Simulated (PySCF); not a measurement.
# Single-point calculation, with input and output: SnNH2F3

SnNH2F3, computed with B3LYP/def2-TZVPP, RKS, dispersion D4, core potentials def2-svp (PySCF 2.14.0).

The geometry was optimised with PBE0-D4/def2-TZVP.

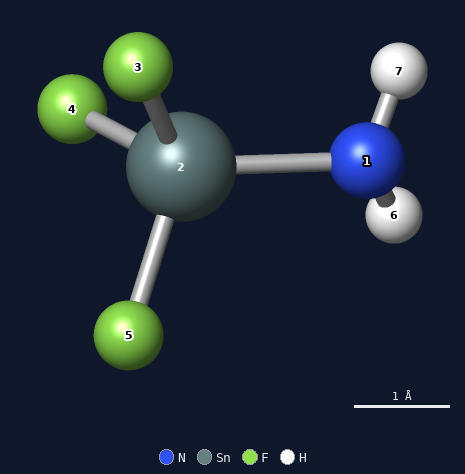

*The structure as given in the input (ball-and-stick view, seen at a tilt; atoms are numbered from 1 in the order of the input). Sticks mark near contacts.*

The input (job.py)
```python
from pyscf import gto, dft

system = gto.M(
    atom='''
N     -0.877097     2.027667     1.176927
Sn     0.746771    -0.933351    -0.441911
F      1.631013    -3.362790     2.018793
F     -1.138382    -2.747902    -2.891536
F      3.721831     0.057004    -2.146992
H     -1.334152     3.395496    -0.081139
H     -2.445534     1.555946     2.167365
''',
    ecp={'Sn': 'def2-svp'},
    unit='bohr',
    max_memory=1860,
    basis='def2-tzvpp',
    verbose=3,
    spin=0,
)

mf = dft.RKS(system, xc='b3lyp')
mf.disp = 'd4'
mf.grids.level = 5
mf.conv_tol = 1e-10
mf.kernel()
if not mf.converged:
    mf = mf.newton().run(mf.mo_coeff, mf.mo_occ)

etot = mf.e_tot
print('E(%s) = %.9f' % ('B3LYP', etot))
```

Hardware: 1 thread of AMD EPYC (Zen 3), 189 GiB of memory available, shared host.

Launch command:
```bash
OMP_NUM_THREADS=1 python job.py
```

The program's output
```
converged SCF energy = -570.13395023578
E(B3LYP) = -570.133950236
```

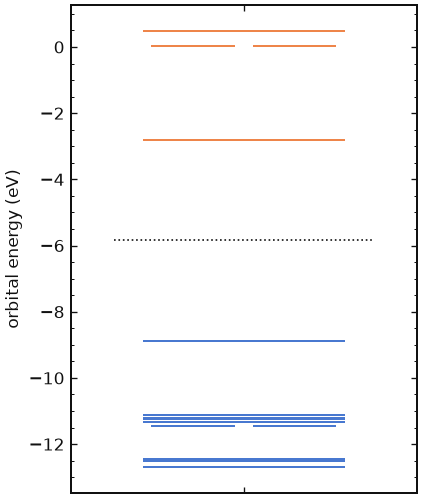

*Orbital energies near the frontier; the dotted line parts filled from empty levels, and levels within 0.02 eV of each other stand side by side.*

Highest filled −8.88 eV, lowest empty −2.82 eV, 6.06 eV apart.

Results in brief

```tsv
quantity	value
outcome	converged
total energy	−570.133950 hartree
dispersion energy	−0.007862 hartree
basis functions	202
HOMO	−8.88 eV
LUMO	−2.82 eV
dipole moment	3.79 D
wall time	4.3 min
peak memory	0.7 GiB
```
